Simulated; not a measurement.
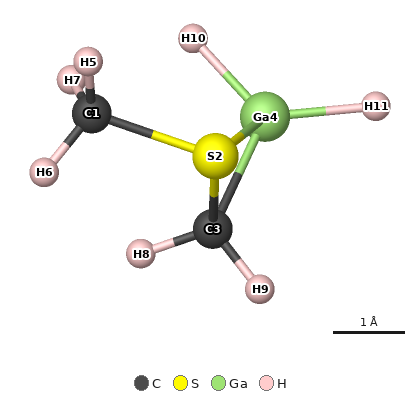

*The input geometry (ball-and-stick view, seen at a tilt; atoms are numbered from 1 in the order of the input). Sticks mark near contacts.*

# C₂H₇GaS: molecular dynamics (part 1 of 4)

C₂H₇GaS, computed with RKS BLYP/def2-mTZVP.

It belongs to a series of runs on one base structure; here: dynamics from the start. Figures and captions count atoms from 1; the log counts them from 0 in places.

The input:
```yaml
crystal:
  periodic: [false, false, false]
  atoms:
    - { symbol: C, position_ang: [-0.013345, 1.789803, -0.076809] }
    - { symbol: S, position_ang: [0.154159, 0.444887, 1.188958] }
    - { symbol: C, position_ang: [-0.874965, -0.929494, 0.387863] }
    - { symbol: Ga, position_ang: [0.83047, -1.69655, -0.338115] }
    - { symbol: H, position_ang: [0.673874, 2.590422, 0.216836] }
    - { symbol: H, position_ang: [-1.039555, 2.173551, -0.079705] }
    - { symbol: H, position_ang: [0.258724, 1.429787, -1.073586] }
    - { symbol: H, position_ang: [-1.621051, -0.48646, -0.277219] }
    - { symbol: H, position_ang: [-1.371131, -1.473999, 1.195735] }
    - { symbol: H, position_ang: [1.396525, -1.086472, -1.683446] }
    - { symbol: H, position_ang: [1.606306, -2.755465, 0.539479] }
basis:
  gaussian: { orbitals: def2-mTZVP }
hamiltonian:
  xc: blyp
md:
  timestep: 0.5
  n_steps: 150
  ensemble: nve
  temperature: 300.0
  initial_velocities: maxwell_boltzmann
  seed: 716635
```

Run on 2 threads of Arm Neoverse N1, 16 GiB of memory available, shared host.

Command:
```bash
dft run input.yaml --threads 2 --pin off --max-ram 3072MiB --backend cpu --events-out ev --progress --plain --runs-dir out
```

Output:
```
Engine: dft, aarch64-unknown-linux-gnu
Functional definition: BLYP
  parameter beta = 0.0042
  parameter a = 0.04918
  parameter b = 0.132
  parameter c = 0.2533
  parameter d = 0.349
  exchange = b88_x(beta = beta)
  correlation = lyp_c(a = a, b = b, c = c, d = d)
1277 factors; their error is unknown
mean field evaluation 1: about -65385.6722 eV, gradient 8.9e1 eV
mean field evaluation 2: about -65350.4259 eV, gradient 1.4e2 eV
mean field evaluation 4: about -65401.6461 eV, gradient 1.4e1 eV
mean field evaluation 8: about -65402.1172 eV, gradient 2.9e-1 eV
mean field evaluation 16: about -65402.0488 eV, gradient 3.5e-3 eV
mean field -65402.04875976 eV, -2403.4809608204 hartree, gradient 2.1e-5 eV, S^2 0.000000; 0 other end points of the search recorded, 0 dependent functions left out
the calculation of the forces begins
reference -65402.04915784 eV, -2403.4809754494 hartree; 33, 33 occupied and 84, 84 virtual orbitals, 1277 factors
md step     0: t =     0.00 fs  T =   300.0 K  F+E_penalty+E_count = -65402.04875976 eV  E_kin = 0.349002 eV  conserved = -65401.69975777 eV  (30 SCF iters)
these checks for a lower state are left out or cut short: starts, cluster_reference, orbital_swaps, neighbouring_geometries, increment
1277 factors; their error is unknown
mean field -65402.03835330 eV, -2403.4805783898 hartree, gradient 1.4e-5 eV, S^2 0.000000; 0 other end points of the search recorded, 0 dependent functions left out
the calculation of the forces begins
reference -65402.03875182 eV, -2403.4805930351 hartree; 33, 33 occupied and 84, 84 virtual orbitals, 1277 factors
md step     1: t =     0.50 fs  T =   291.2 K  F+E_penalty+E_count = -65402.03835330 eV  E_kin = 0.338822 eV  conserved = -65401.69953112 eV  (32 SCF iters)
[... from here on the SCF iterations and repeated set-up lines of each step are left out, up to the last step ...]
md step     2: t =     1.00 fs  T =   267.6 K  F+E_penalty+E_count = -65402.01036861 eV  E_kin = 0.311347 eV  conserved = -65401.69902182 eV  (32 SCF iters)
md step     3: t =     1.50 fs  T =   235.7 K  F+E_penalty+E_count = -65401.97263509 eV  E_kin = 0.274245 eV  conserved = -65401.69838994 eV  (33 SCF iters)
md step     4: t =     2.00 fs  T =   203.8 K  F+E_penalty+E_count = -65401.93495010 eV  E_kin = 0.237123 eV  conserved = -65401.69782731 eV  (33 SCF iters)
md step     5: t =     2.50 fs  T =   179.3 K  F+E_penalty+E_count = -65401.90607433 eV  E_kin = 0.208576 eV  conserved = -65401.69749802 eV  (33 SCF iters)
md step     6: t =     3.00 fs  T =   166.5 K  F+E_penalty+E_count = -65401.89117071 eV  E_kin = 0.193692 eV  conserved = -65401.69747890 eV  (33 SCF iters)
md step     7: t =     3.50 fs  T =   165.8 K  F+E_penalty+E_count = -65401.89057748 eV  E_kin = 0.192839 eV  conserved = -65401.69773830 eV  (33 SCF iters)
md step     8: t =     4.00 fs  T =   173.7 K  F+E_penalty+E_count = -65401.90026262 eV  E_kin = 0.202101 eV  conserved = -65401.69816171 eV  (33 SCF iters)
md step     9: t =     4.50 fs  T =   184.8 K  F+E_penalty+E_count = -65401.91357307 eV  E_kin = 0.214964 eV  conserved = -65401.69860877 eV  (33 SCF iters)
md step    10: t =     5.00 fs  T =   193.0 K  F+E_penalty+E_count = -65401.92344356 eV  E_kin = 0.224485 eV  conserved = -65401.69895889 eV  (32 SCF iters)
md step    11: t =     5.50 fs  T =   193.6 K  F+E_penalty+E_count = -65401.92434921 eV  E_kin = 0.225221 eV  conserved = -65401.69912859 eV  (33 SCF iters)
md step    12: t =     6.00 fs  T =   184.5 K  F+E_penalty+E_count = -65401.91368708 eV  E_kin = 0.214617 eV  conserved = -65401.69907039 eV  (33 SCF iters)
md step    13: t =     6.50 fs  T =   166.6 K  F+E_penalty+E_count = -65401.89253956 eV  E_kin = 0.193762 eV  conserved = -65401.69877802 eV  (33 SCF iters)
md step    14: t =     7.00 fs  T =   143.9 K  F+E_penalty+E_count = -65401.86571281 eV  E_kin = 0.167406 eV  conserved = -65401.69830676 eV  (33 SCF iters)
md step    15: t =     7.50 fs  T =   122.9 K  F+E_penalty+E_count = -65401.84076288 eV  E_kin = 0.142971 eV  conserved = -65401.69779173 eV  (33 SCF iters)
md step    16: t =     8.00 fs  T =   110.4 K  F+E_penalty+E_count = -65401.82580926 eV  E_kin = 0.128384 eV  conserved = -65401.69742572 eV  (33 SCF iters)
md step    17: t =     8.50 fs  T =   111.0 K  F+E_penalty+E_count = -65401.82654007 eV  E_kin = 0.129160 eV  conserved = -65401.69738029 eV  (33 SCF iters)
md step    18: t =     9.00 fs  T =   125.4 K  F+E_penalty+E_count = -65401.84361877 eV  E_kin = 0.145911 eV  conserved = -65401.69770767 eV  (52 SCF iters)
md step    19: t =     9.50 fs  T =   149.3 K  F+E_penalty+E_count = -65401.87193137 eV  E_kin = 0.173633 eV  conserved = -65401.69829818 eV  (32 SCF iters)
md step    20: t =    10.00 fs  T =   174.8 K  F+E_penalty+E_count = -65401.90227805 eV  E_kin = 0.203346 eV  conserved = -65401.69893189 eV  (33 SCF iters)
md step    21: t =    10.50 fs  T =   193.7 K  F+E_penalty+E_count = -65401.92474847 eV  E_kin = 0.225365 eV  conserved = -65401.69938354 eV  (32 SCF iters)
md step    22: t =    11.00 fs  T =   200.0 K  F+E_penalty+E_count = -65401.93221889 eV  E_kin = 0.232709 eV  conserved = -65401.69950942 eV  (32 SCF iters)
md step    23: t =    11.50 fs  T =   192.0 K  F+E_penalty+E_count = -65401.92262666 eV  E_kin = 0.223344 eV  conserved = -65401.69928296 eV  (32 SCF iters)
md step    24: t =    12.00 fs  T =   172.5 K  F+E_penalty+E_count = -65401.89942362 eV  E_kin = 0.200635 eV  conserved = -65401.69878908 eV  (33 SCF iters)
md step    25: t =    12.50 fs  T =   147.9 K  F+E_penalty+E_count = -65401.87026035 eV  E_kin = 0.172065 eV  conserved = -65401.69819498 eV  (33 SCF iters)
md step    26: t =    13.00 fs  T =   126.1 K  F+E_penalty+E_count = -65401.84437074 eV  E_kin = 0.146672 eV  conserved = -65401.69769902 eV  (33 SCF iters)
md step    27: t =    13.50 fs  T =   113.5 K  F+E_penalty+E_count = -65401.82948024 eV  E_kin = 0.132019 eV  conserved = -65401.69746171 eV  (33 SCF iters)
md step    28: t =    14.00 fs  T =   113.3 K  F+E_penalty+E_count = -65401.82931259 eV  E_kin = 0.131768 eV  conserved = -65401.69754419 eV  (33 SCF iters)
md step    29: t =    14.50 fs  T =   124.4 K  F+E_penalty+E_count = -65401.84262118 eV  E_kin = 0.144729 eV  conserved = -65401.69789179 eV  (33 SCF iters)
md step    30: t =    15.00 fs  T =   142.4 K  F+E_penalty+E_count = -65401.86399716 eV  E_kin = 0.165625 eV  conserved = -65401.69837260 eV  (33 SCF iters)
md step    31: t =    15.50 fs  T =   160.8 K  F+E_penalty+E_count = -65401.88589821 eV  E_kin = 0.187059 eV  conserved = -65401.69883939 eV  (33 SCF iters)
md step    32: t =    16.00 fs  T =   173.5 K  F+E_penalty+E_count = -65401.90097367 eV  E_kin = 0.201800 eV  conserved = -65401.69917371 eV  (33 SCF iters)
md step    33: t =    16.50 fs  T =   176.0 K  F+E_penalty+E_count = -65401.90399256 eV  E_kin = 0.204695 eV  conserved = -65401.69929723 eV  (33 SCF iters)
md step    34: t =    17.00 fs  T =   166.7 K  F+E_penalty+E_count = -65401.89313958 eV  E_kin = 0.193971 eV  conserved = -65401.69916861 eV  (33 SCF iters)
md step    35: t =    17.50 fs  T =   147.7 K  F+E_penalty+E_count = -65401.87066545 eV  E_kin = 0.171874 eV  conserved = -65401.69879184 eV  (33 SCF iters)
md step    36: t =    18.00 fs  T =   124.2 K  F+E_penalty+E_count = -65401.84273981 eV  E_kin = 0.144497 eV  conserved = -65401.69824271 eV  (33 SCF iters)
md step    37: t =    18.50 fs  T =   103.5 K  F+E_penalty+E_count = -65401.81814590 eV  E_kin = 0.120461 eV  conserved = -65401.69768524 eV  (33 SCF iters)
md step    38: t =    19.00 fs  T =    93.1 K  F+E_penalty+E_count = -65401.80565202 eV  E_kin = 0.108316 eV  conserved = -65401.69733582 eV  (33 SCF iters)
md step    39: t =    19.50 fs  T =    97.4 K  F+E_penalty+E_count = -65401.81067698 eV  E_kin = 0.113313 eV  conserved = -65401.69736408 eV  (33 SCF iters)
md step    40: t =    20.00 fs  T =   116.0 K  F+E_penalty+E_count = -65401.83274470 eV  E_kin = 0.134956 eV  conserved = -65401.69778831 eV  (33 SCF iters)
md step    41: t =    20.50 fs  T =   143.4 K  F+E_penalty+E_count = -65401.86525018 eV  E_kin = 0.166800 eV  conserved = -65401.69845037 eV  (33 SCF iters)
md step    42: t =    21.00 fs  T =   170.9 K  F+E_penalty+E_count = -65401.89788726 eV  E_kin = 0.198793 eV  conserved = -65401.69909443 eV  (33 SCF iters)
md step    43: t =    21.50 fs  T =   190.0 K  F+E_penalty+E_count = -65401.92057815 eV  E_kin = 0.221090 eV  conserved = -65401.69948790 eV  (32 SCF iters)
md step    44: t =    22.00 fs  T =   195.6 K  F+E_penalty+E_count = -65401.92709094 eV  E_kin = 0.227582 eV  conserved = -65401.69950909 eV  (32 SCF iters)
md step    45: t =    22.50 fs  T =   187.2 K  F+E_penalty+E_count = -65401.91697601 eV  E_kin = 0.217801 eV  conserved = -65401.69917495 eV  (32 SCF iters)
md step    46: t =    23.00 fs  T =   169.1 K  F+E_penalty+E_count = -65401.89533634 eV  E_kin = 0.196713 eV  conserved = -65401.69862350 eV  (33 SCF iters)
md step    47: t =    23.50 fs  T =   148.4 K  F+E_penalty+E_count = -65401.87069040 eV  E_kin = 0.172628 eV  conserved = -65401.69806275 eV  (33 SCF iters)
md step    48: t =    24.00 fs  T =   132.4 K  F+E_penalty+E_count = -65401.85174098 eV  E_kin = 0.154048 eV  conserved = -65401.69769313 eV  (33 SCF iters)
md step    49: t =    24.50 fs  T =   126.0 K  F+E_penalty+E_count = -65401.84426426 eV  E_kin = 0.146637 eV  conserved = -65401.69762698 eV  (33 SCF iters)
md step    50: t =    25.00 fs  T =   130.2 K  F+E_penalty+E_count = -65401.84934240 eV  E_kin = 0.151494 eV  conserved = -65401.69784862 eV  (51 SCF iters)
md step    51: t =    25.50 fs  T =   142.1 K  F+E_penalty+E_count = -65401.86354093 eV  E_kin = 0.165298 eV  conserved = -65401.69824294 eV  (33 SCF iters)
md step    52: t =    26.00 fs  T =   156.4 K  F+E_penalty+E_count = -65401.88064376 eV  E_kin = 0.181980 eV  conserved = -65401.69866339 eV  (33 SCF iters)
md step    53: t =    26.50 fs  T =   167.6 K  F+E_penalty+E_count = -65401.89392410 eV  E_kin = 0.194929 eV  conserved = -65401.69899474 eV  (33 SCF iters)
md step    54: t =    27.00 fs  T =   170.9 K  F+E_penalty+E_count = -65401.89801362 eV  E_kin = 0.198842 eV  conserved = -65401.69917199 eV  (33 SCF iters)
md step    55: t =    27.50 fs  T =   164.1 K  F+E_penalty+E_count = -65401.89002533 eV  E_kin = 0.190859 eV  conserved = -65401.69916678 eV  (33 SCF iters)
md step    56: t =    28.00 fs  T =   147.1 K  F+E_penalty+E_count = -65401.87007838 eV  E_kin = 0.171109 eV  conserved = -65401.69896944 eV  (33 SCF iters)
md step    57: t =    28.50 fs  T =   122.8 K  F+E_penalty+E_count = -65401.84144913 eV  E_kin = 0.142857 eV  conserved = -65401.69859221 eV  (33 SCF iters)
md step    58: t =    29.00 fs  T =    96.4 K  F+E_penalty+E_count = -65401.81029304 eV  E_kin = 0.112198 eV  conserved = -65401.69809467 eV  (33 SCF iters)
md step    59: t =    29.50 fs  T =    74.8 K  F+E_penalty+E_count = -65401.78459331 eV  E_kin = 0.086989 eV  conserved = -65401.69760461 eV  (33 SCF iters)
md step    60: t =    30.00 fs  T =    64.3 K  F+E_penalty+E_count = -65401.77208601 eV  E_kin = 0.074787 eV  conserved = -65401.69729854 eV  (34 SCF iters)
md step    61: t =    30.50 fs  T =    68.9 K  F+E_penalty+E_count = -65401.77752705 eV  E_kin = 0.080202 eV  conserved = -65401.69732534 eV  (34 SCF iters)
md step    62: t =    31.00 fs  T =    88.3 K  F+E_penalty+E_count = -65401.80045312 eV  E_kin = 0.102738 eV  conserved = -65401.69771520 eV  (33 SCF iters)
md step    63: t =    31.50 fs  T =   117.3 K  F+E_penalty+E_count = -65401.83477300 eV  E_kin = 0.136430 eV  conserved = -65401.69834320 eV  (33 SCF iters)
md step    64: t =    32.00 fs  T =   147.6 K  F+E_penalty+E_count = -65401.87070646 eV  E_kin = 0.171725 eV  conserved = -65401.69898161 eV  (33 SCF iters)
md step    65: t =    32.50 fs  T =   171.0 K  F+E_penalty+E_count = -65401.89828906 eV  E_kin = 0.198886 eV  conserved = -65401.69940345 eV  (32 SCF iters)
md step    66: t =    33.00 fs  T =   181.7 K  F+E_penalty+E_count = -65401.91088447 eV  E_kin = 0.211411 eV  conserved = -65401.69947359 eV  (32 SCF iters)
md step    67: t =    33.50 fs  T =   178.9 K  F+E_penalty+E_count = -65401.90730163 eV  E_kin = 0.208111 eV  conserved = -65401.69919107 eV  (32 SCF iters)
md step    68: t =    34.00 fs  T =   166.0 K  F+E_penalty+E_count = -65401.89183340 eV  E_kin = 0.193152 eV  conserved = -65401.69868154 eV  (33 SCF iters)
md step    69: t =    34.50 fs  T =   149.7 K  F+E_penalty+E_count = -65401.87231856 eV  E_kin = 0.174170 eV  conserved = -65401.69814817 eV  (33 SCF iters)
md step    70: t =    35.00 fs  T =   136.9 K  F+E_penalty+E_count = -65401.85700730 eV  E_kin = 0.159218 eV  conserved = -65401.69778968 eV  (33 SCF iters)
md step    71: t =    35.50 fs  T =   132.2 K  F+E_penalty+E_count = -65401.85149392 eV  E_kin = 0.153777 eV  conserved = -65401.69771720 eV  (33 SCF iters)
md step    72: t =    36.00 fs  T =   136.7 K  F+E_penalty+E_count = -65401.85697552 eV  E_kin = 0.159060 eV  conserved = -65401.69791592 eV  (33 SCF iters)
md step    73: t =    36.50 fs  T =   148.0 K  F+E_penalty+E_count = -65401.87041797 eV  E_kin = 0.172143 eV  conserved = -65401.69827495 eV  (33 SCF iters)
md step    74: t =    37.00 fs  T =   161.2 K  F+E_penalty+E_count = -65401.88621121 eV  E_kin = 0.187554 eV  conserved = -65401.69865750 eV  (33 SCF iters)
md step    75: t =    37.50 fs  T =   171.3 K  F+E_penalty+E_count = -65401.89828816 eV  E_kin = 0.199330 eV  conserved = -65401.69895842 eV  (32 SCF iters)
md step    76: t =    38.00 fs  T =   174.2 K  F+E_penalty+E_count = -65401.90182977 eV  E_kin = 0.202710 eV  conserved = -65401.69911961 eV  (32 SCF iters)
md step    77: t =    38.50 fs  T =   167.8 K  F+E_penalty+E_count = -65401.89427656 eV  E_kin = 0.195163 eV  conserved = -65401.69911328 eV  (33 SCF iters)
md step    78: t =    39.00 fs  T =   152.1 K  F+E_penalty+E_count = -65401.87583653 eV  E_kin = 0.176912 eV  conserved = -65401.69892491 eV  (33 SCF iters)
md step    79: t =    39.50 fs  T =   129.9 K  F+E_penalty+E_count = -65401.84970083 eV  E_kin = 0.151140 eV  conserved = -65401.69856103 eV  (33 SCF iters)
md step    80: t =    40.00 fs  T =   106.4 K  F+E_penalty+E_count = -65401.82184322 eV  E_kin = 0.123762 eV  conserved = -65401.69808072 eV  (33 SCF iters)
md step    81: t =    40.50 fs  T =    88.0 K  F+E_penalty+E_count = -65401.79996743 eV  E_kin = 0.102347 eV  conserved = -65401.69762050 eV  (51 SCF iters)
md step    82: t =    41.00 fs  T =    80.7 K  F+E_penalty+E_count = -65401.79130775 eV  E_kin = 0.093939 eV  conserved = -65401.69736831 eV  (33 SCF iters)
md step    83: t =    41.50 fs  T =    87.9 K  F+E_penalty+E_count = -65401.79974392 eV  E_kin = 0.102271 eV  conserved = -65401.69747336 eV  (33 SCF iters)
md step    84: t =    42.00 fs  T =   108.0 K  F+E_penalty+E_count = -65401.82358822 eV  E_kin = 0.125644 eV  conserved = -65401.69794403 eV  (33 SCF iters)
md step    85: t =    42.50 fs  T =   134.9 K  F+E_penalty+E_count = -65401.85552862 eV  E_kin = 0.156912 eV  conserved = -65401.69861702 eV  (33 SCF iters)
md step    86: t =    43.00 fs  T =   159.8 K  F+E_penalty+E_count = -65401.88515603 eV  E_kin = 0.185927 eV  conserved = -65401.69922908 eV  (33 SCF iters)
md step    87: t =    43.50 fs  T =   174.9 K  F+E_penalty+E_count = -65401.90300389 eV  E_kin = 0.203463 eV  conserved = -65401.69954085 eV  (33 SCF iters)
md step    88: t =    44.00 fs  T =   176.0 K  F+E_penalty+E_count = -65401.90423603 eV  E_kin = 0.204797 eV  conserved = -65401.69943862 eV  (32 SCF iters)
md step    89: t =    44.50 fs  T =   164.6 K  F+E_penalty+E_count = -65401.89041082 eV  E_kin = 0.191435 eV  conserved = -65401.69897593 eV  (33 SCF iters)
md step    90: t =    45.00 fs  T =   146.4 K  F+E_penalty+E_count = -65401.86866035 eV  E_kin = 0.170311 eV  conserved = -65401.69834929 eV  (33 SCF iters)
md step    91: t =    45.50 fs  T =   129.7 K  F+E_penalty+E_count = -65401.84866438 eV  E_kin = 0.150850 eV  conserved = -65401.69781448 eV  (33 SCF iters)
md step    92: t =    46.00 fs  T =   121.3 K  F+E_penalty+E_count = -65401.83872029 eV  E_kin = 0.141150 eV  conserved = -65401.69757013 eV  (33 SCF iters)
md step    93: t =    46.50 fs  T =   124.6 K  F+E_penalty+E_count = -65401.84267468 eV  E_kin = 0.145005 eV  conserved = -65401.69766999 eV  (33 SCF iters)
md step    94: t =    47.00 fs  T =   138.4 K  F+E_penalty+E_count = -65401.85903932 eV  E_kin = 0.161021 eV  conserved = -65401.69801869 eV  (33 SCF iters)
```

The BLYP/def2-mTZVP dynamics run behind this (11 atoms in its input) took 10 min of wall time on 2 threads of Arm Neoverse N1. The machine was shared with other jobs. The program was a development build.
